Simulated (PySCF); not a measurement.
**Geometry relaxation, with input and output: BH₃O**

BH₃O, computed with RKS PBE0-D4/def2-TZVP, density fitting (PySCF 2.14.0).

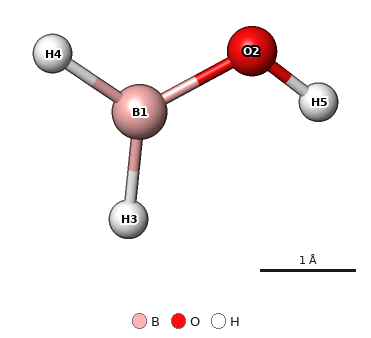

Figure 1. The starting structure (ball-and-stick view, seen at a tilt; atoms are numbered from 1 in the order of the input). Bond lengths as drawn: B–H 1.20 Å, B–O 1.35 Å and H–O 0.96 Å.

The input:
```python
import json, numpy as np
from pyscf import gto, scf, dft, mp, cc
EV, BOHR = 27.211386245988, 0.529177210903
mol = gto.M(atom="""
B -0.649054 0.381802 -1.611434
O -0.204622 1.568253 -2.072371
H -0.009003 -0.621731 -1.780958
H -1.704549 0.380748 -1.048559
H 0.644700 1.512049 -2.517592
""", basis="def2-tzvp", charge=0, spin=0, max_memory=7225, verbose=0)
def mean_field(mol, dm=None):
    mf = dft.RKS(mol, xc="pbe0").density_fit()
    mf.conv_tol = 1e-9; mf.grids.level = 4
    mf.kernel(dm0=dm)
    if not mf.converged: mf = mf.newton().run(mf.mo_coeff, mf.mo_occ)
    assert mf.converged
    return mf
def d4(mol):
    from pyscf.dispersion.dftd4 import DFTD4Dispersion
    real = gto.M(atom=[(mol.atom_pure_symbol(i), mol.atom_coord(i)) for i in range(5)], unit='B', charge=mol.charge, spin=None, basis='def2-svp', verbose=0)
    r = DFTD4Dispersion(real, xc="pbe0", atm=True).get_dispersion(grad=True); return r["energy"], r["gradient"]
def energy_and_gradient(mol, dm=None):
    mf = mean_field(mol, dm); e, g = d4(mol)
    return mf, (mf.e_tot + e) * EV, (mf.nuc_grad_method().kernel()[:5] + g) * EV / BOHR
out = {}
# rational-function steps on a BFGS-updated Hessian; the first Hessian (eV/A^2) comes from GFN2-xTB
H = np.load("h0.npy"); x = mol.atom_coords(unit="A").ravel(); dm = old = None; trust = 0.2; steps = []
for it in range(90):
    mol.set_geom_(x.reshape(-1, 3), unit="A"); mf, e, g = energy_and_gradient(mol, dm); g = g.ravel(); dm = mf.make_rdm1()
    print(f"relax step {it + 1}: E = {e:.6f} eV, largest force component {abs(g).max():.4f} eV/A", flush=True); steps.append([e, x.reshape(-1, 3).tolist(), (-g).reshape(-1, 3).tolist()])
    if abs(g).max() < 0.008: out['converged'] = True; break
    if old is not None:
        s, z = x - old[0], g - old[1]
        if s @ z > 1e-8: H = H + np.outer(z, z) / (s @ z) - np.outer(H @ s, H @ s) / (s @ H @ s)
        trust = max(0.03, trust / 2) if e > old[2] + 1e-4 else min(0.35, trust * 1.3)
    w, V = np.linalg.eigh(H); w = np.maximum(abs(w), 0.08); f = V.T @ g; M = np.diag(np.append(w, 0.0)); M[-1, :-1] = M[:-1, -1] = f
    dx = V @ (-f / (w - np.linalg.eigvalsh(M)[0])); big = np.linalg.norm(dx.reshape(-1, 3), axis=1).max(); dx *= min(1, trust / big)
    old = (x, g, e); x = x + dx
out.update(energy=e, forces=steps[-1][2], positions=steps[-1][1], steps=steps)
out['s2'] = mf.spin_square()[0]; out['nelec'] = mol.nelec
print(f"Total energy {out['energy']:.6f} eV, <S^2> {out['s2']:.4f}")
json.dump(out, open("out.json", "w"), default=float)
```

Run as:
```bash
OMP_NUM_THREADS=4 python run.py
```

Output:
```
relax step 1: E = -2770.864000 eV, largest force component 0.0589 eV/A
relax step 2: E = -2770.864207 eV, largest force component 0.0150 eV/A
relax step 3: E = -2770.864218 eV, largest force component 0.0003 eV/A
```

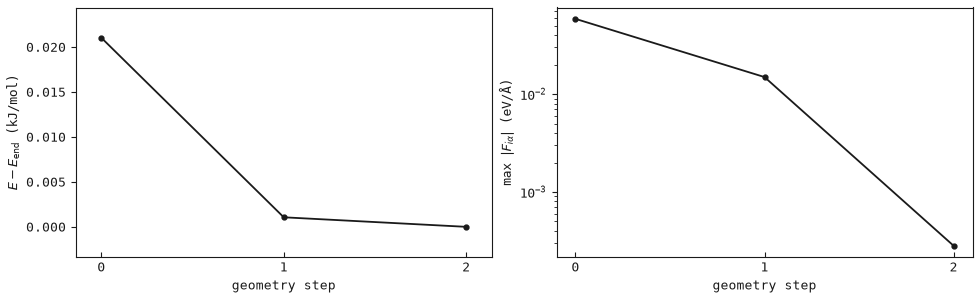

Figure 2. Progress of the relaxation, step by step (the first geometry is step 0 here and step 1 in the log). The energy falls by 0.02 kJ/mol in 2 geometry steps. The largest force component goes from 0.059 to 0.00028 eV/Å. B1 moves most after the best rigid fit: 0.004 Å. Largest moves by element: B 0.004 Å, H 0.002 Å, O 0.002 Å. (Atoms are counted from 1 in the order of the input.)

```
Total energy -2770.864218 eV, <S^2> 0.0000
```

Trajectory as extended XYZ (Å, eV, eV/Å), 3 frames, from step=1 to step=3:
```
5
Properties=species:S:1:pos:R:3:forces:R:3 step=1 energy=-2770.86400
B    -0.6491    0.3818   -1.6114   -0.0281  -0.0131  -0.0589
O    -0.2046    1.5683   -2.0724    0.0022  -0.0194   0.0317
H    -0.0090   -0.6217   -1.7810    0.0141   0.0184   0.0178
H    -1.7045    0.3807   -1.0486    0.0121   0.0140   0.0146
H     0.6447    1.5120   -2.5176   -0.0004  -0.0004  -0.0048
5
Properties=species:S:1:pos:R:3:forces:R:3 step=2 energy=-2770.86421
B    -0.6518    0.3791   -1.6150    0.0057   0.0017   0.0150
O    -0.2044    1.5664   -2.0692    0.0006   0.0021  -0.0057
H    -0.0076   -0.6219   -1.7800   -0.0021  -0.0019  -0.0050
H    -1.7041    0.3811   -1.0465   -0.0029  -0.0019  -0.0046
H     0.6441    1.5108   -2.5162   -0.0015  -0.0005   0.0006
5
Properties=species:S:1:pos:R:3:forces:R:3 step=3 energy=-2770.86422
B    -0.6517    0.3783   -1.6136    0.0001   0.0002   0.0000
O    -0.2046    1.5656   -2.0684    0.0000   0.0001   0.0002
H    -0.0080   -0.6229   -1.7802    0.0000  -0.0003   0.0000
H    -1.7046    0.3797   -1.0464   -0.0003  -0.0003   0.0001
H     0.6437    1.5099   -2.5155    0.0000  -0.0002   0.0000
```

Summary:

| quantity | value |
| --- | --- |
| outcome | converged |
| total energy | −2770.8642 eV |
| largest force (length of the vector) at the end | under 0.001 eV/Å |
| hardware | 4 threads of Arm Neoverse N1, 23 GiB of memory available, shared host |
| wall time | 8.3 s (CPU time 25 s) |
| peak memory | 0.76 GiB |
